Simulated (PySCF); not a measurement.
**One shape, several levels: doublet [HNO2]+**

Aim: a comparison of 6 runs (UHF/3-21G, U-wB97M-V/def2-TZVP, UB2PLYP/def2-TZVP, UB3LYP/def2-TZVP, UBHLYP/def2-TZVP, UPBE0/def2-TZVP) of doublet [HNO2]+. 

The calculation is run with PySCF 2.14.0.

1 further run of the same task is left out (set aside as unsound or not needed). Runs told in other sessions of the task aren't counted.

### 1 The system as given

[HNO2]+ has 4 atoms, charge +1, and is taken as a doublet. As SMILES of the parent species, `O=NO`. The coordinates come from a GFN2-xTB relaxation. That shape belongs to the parent species and isn't relaxed for this state.

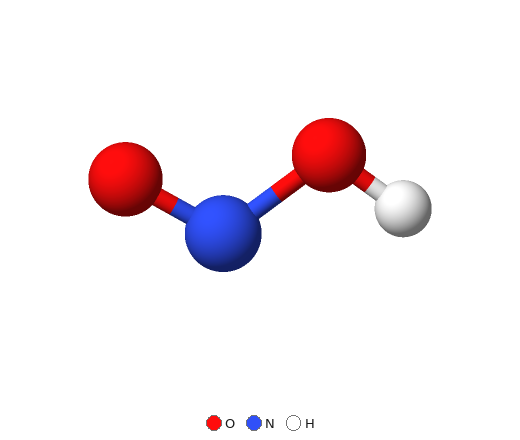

The structure, seen from a chosen angle (oxygen red, nitrogen blue, hydrogen white).

### 2 A single-point energy at UHF/3-21G (run 1)

The input, calc.py:

```python
from pyscf import gto, scf

mol = gto.M(
    atom='''
O      0.424700     0.045690     1.471310
N      0.319310    -0.411420     0.387280
O     -0.357270     0.415910    -0.505360
H     -0.386730    -0.050180    -1.353230
''',
    verbose=3,
    spin=1,
    basis='3-21g',
    max_memory=1860,
    charge=1,
)

mf = scf.UHF(mol)
mf.conv_tol = 1e-10
mf.kernel()
if not mf.converged:
    mf = mf.newton().run(mf.mo_coeff, mf.mo_occ)

energy = mf.e_tot
print('E(%s) = %.9f' % ('HF', energy))
```

Started as:

```console
$ OMP_NUM_THREADS=1 python calc.py
```

The program printed:

```text
converged SCF energy = -203.084787441234  <S^2> = 0.91942177  2S+1 = 2.1627961
E(HF) = -203.084787441
```

Run time: 0.68 s. Hardware: 1 thread of Arm Neoverse V1, shared host; peak memory 0.1 GiB.

### 3 The energy at U-wB97M-V/def2-TZVP (run 2)

The input, calc.py:

```python
from pyscf import gto, dft

mol = gto.M(
    atom='O 0.424700 0.045690 1.471310; N 0.319310 -0.411420 0.387280; O -0.357270 0.415910 -0.505360; H -0.386730 -0.050180 -1.353230',
    verbose=3,
    spin=1,
    max_memory=1860,
    basis='def2-tzvp',
    charge=1,
)

mf = dft.UKS(mol)
mf.xc = 'wb97m-v'
mf.grids.level = 5
mf.nlcgrids.level = 1
mf.conv_tol = 1e-10
mf.kernel()
if not mf.converged:
    mf = mf.newton().run(mf.mo_coeff, mf.mo_occ)

e_tot = mf.e_tot
print('Final energy', e_tot)
```

Started as:

```console
$ OMP_NUM_THREADS=1 python calc.py
```

The program printed:

```text
WARN: HOMO -0.276815358893614 >= LUMO -0.276815358893622

converged SCF energy = -205.330161161837  <S^2> = 0.75853267  2S+1 = 2.0085145
Final energy -205.33016116183717
```

Run time: 1.8 min. Hardware: 1 thread of Arm Neoverse V1, shared host; peak memory 0.55 GiB.

### 4 The energy at UB2PLYP/def2-TZVP (run 3)

The input, job.py:

```python
from pyscf import gto, dft, mp

mol = gto.Mole()
mol.atom = '''
O    0.424700   0.045690   1.471310
N    0.319310  -0.411420   0.387280
O   -0.357270   0.415910  -0.505360
H   -0.386730  -0.050180  -1.353230
'''
mol.verbose = 3
mol.max_memory = 1860
mol.spin = 1
mol.basis = 'def2-tzvp'
mol.charge = 1
mol.build()

mf = dft.UKS(mol)
mf.xc = '0.53*HF + 0.47*B88, 0.73*LYP'
mf.grids.level = 5
mf.conv_tol = 1e-10
mf.kernel()
if not mf.converged:
    mf = mf.newton().run(mf.mo_coeff, mf.mo_occ)

pt = mp.MP2(mf, frozen=3).run()
energy = mf.e_tot + 0.27 * pt.e_corr
print('PT2 part  %.8f' % (0.27 * pt.e_corr))
print('E = %.10f Eh' % energy)
```

Started as:

```console
$ OMP_NUM_THREADS=1 python job.py
```

The program printed:

```text
WARN: HOMO -0.281757544477983 >= LUMO -0.281757544477969

converged SCF energy = -205.033486612283  <S^2> = 0.77585781  2S+1 = 2.0256928
E(UMP2) = -205.849840290205  E_corr = -0.816353677921863
E(SCS-UMP2) = -205.821186582443  E_corr = -0.787699970159157
PT2 part  -0.22041549
E = -205.2539021053 Eh
```

It took 35 s on 1 thread of Arm Neoverse V1, shared host; peak memory 0.5 GiB.

Runs 4 to 5 aren't shown in full; the table further down has their settings and results.

### 5 A single-point energy at UPBE0/def2-TZVP (run 6)

The input, start.xyz:

```xyz
4

O      0.424700     0.045690     1.471310
N      0.319310    -0.411420     0.387280
O     -0.357270     0.415910    -0.505360
H     -0.386730    -0.050180    -1.353230
```

The input, job.py:

```python
from pyscf import gto, dft

mol = gto.M(
    atom='start.xyz',
    spin=1,
    verbose=4,
    basis='def2-tzvp',
    max_memory=1860,
    charge=1,
)

calc0 = dft.UKS(mol)
calc0.xc = 'pbe0'
calc0.conv_tol = 1e-10
calc0.grids.level = 5
calc0.kernel()
if not calc0.converged:
    calc0 = calc0.newton().run(calc0.mo_coeff, calc0.mo_occ)

e_tot = calc0.e_tot
print(f'total energy: {e_tot:.8f} hartree')
```

Started as:

```console
$ OMP_NUM_THREADS=1 python job.py
```

The program printed:

```text
PySCF version 2.14.0

[... 52 lines left out ...]
WARN: HOMO -0.286692125414739 >= LUMO -0.286692125414731
[... 66 lines left out ...]
converged SCF energy = -205.169400223832  <S^2> = 0.75944772  2S+1 = 2.0094255
total energy: -205.16940022 hartree
```

Wall time 28 s (1 thread of Arm Neoverse V1, shared host); peak memory 0.5 GiB.

### 6 All runs side by side

```csv
run,level,integration grid,nlc grid,energy (Eh),HOMO energy (eV),LUMO energy (eV),⟨S²⟩,wall time
1,UHF/3-21G,–,–,-203.084787,-23.60,-8.50,0.919,0.68 s
2,U-wB97M-V/def2-TZVP,5,1,-205.330161,-21.09,-11.77,0.759,1.8 min
3,UB2PLYP/def2-TZVP,5,–,-205.253902,-20.77,-12.12,0.776,35 s
4,UB3LYP/def2-TZVP,5,–,-205.384471,-18.57,-14.47,0.758,27 s
5,UBHLYP/def2-TZVP,5,–,-205.262018,-20.78,-12.63,0.771,33 s
6,UPBE0/def2-TZVP,5,–,-205.169400,-18.87,-14.06,0.759,28 s
```

### 7 Results

```
                                 quantity          value
                      run 6: total energy  -205.16940 Eh
run 6: HOMO energy (highest over α and β)      -18.87 eV
 run 6: LUMO energy (lowest over α and β)      -14.06 eV
                              run 6: ⟨S²⟩          0.759
```

In words: Totals of different functionals can't be ranked against each other. Spin contamination of the reference: run 1 ⟨S²⟩ = 0.92. All runs together took 3.9 min, the longest 1.8 min.
